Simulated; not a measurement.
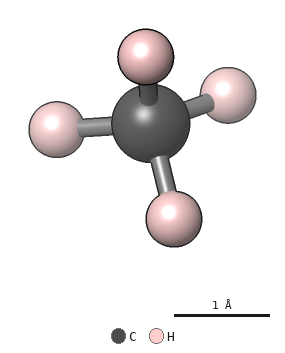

CH4, before the relaxation. The picture is a ball-and-stick view, seen at a tilt.

It is one of the separated products of a reaction.

These are results of RKS PBE0-D4/def2-TZVP, not measurements.

Input file:
```yaml
crystal:
  periodic: [false, false, false]
  atoms:
    - {symbol: C, position_ang: [0.938046, 1.071696, 0.552793]}
    - {symbol: H, position_ang: [1.071306, 0.234912, -0.151047]}
    - {symbol: H, position_ang: [-0.069156, 1.146212, 0.986170]}
    - {symbol: H, position_ang: [1.613373, 0.872604, 1.383868]}
    - {symbol: H, position_ang: [1.177757, 2.007400, 0.054613]}
basis:
  gaussian: {orbitals: def2-TZVP}
hamiltonian: {xc: pbe0, dispersion: d4}
relax: {f_tol: 0.005, max_steps: 200}
```

Command:
```bash
dft run in.yaml --threads 4 --pin off --events-out ev --progress --plain --max-ram 9574MiB
```

Where does the relaxation end?

Answer. The energy falls by 3.17 kJ/mol in 3 geometry steps. The largest force component goes from 0.45 to 0.00032 eV/Å. H2 moves most after the best rigid fit: 0.048 Å. By element the largest moves are H 0.048 Å, C 0.016 Å. Near-neighbour distances that change, for instance: C1–H2 1.102 → 1.090 Å. Among the angles between lasting bonds that change: H2–C1–H3 114.5° → 109.5°, H2–C1–H4 105.9° → 109.5°, H4–C1–H5 111.7° → 109.5°.

The structure at the end:

```xyz
5

C     0.9463    1.0666    0.5653
H     1.0251    0.2454   -0.1466
H    -0.0719    1.1172    0.9501
H     1.6384    0.8998    1.3902
H     1.1935    2.0038    0.0675
```

A run of the PBE0-D4/def2-TZVP relaxation behind this (5 atoms in its input) took 1.4 s of wall time on 4 threads of Arm Neoverse N1. The host was shared, so the time is rough. The program was a development build.
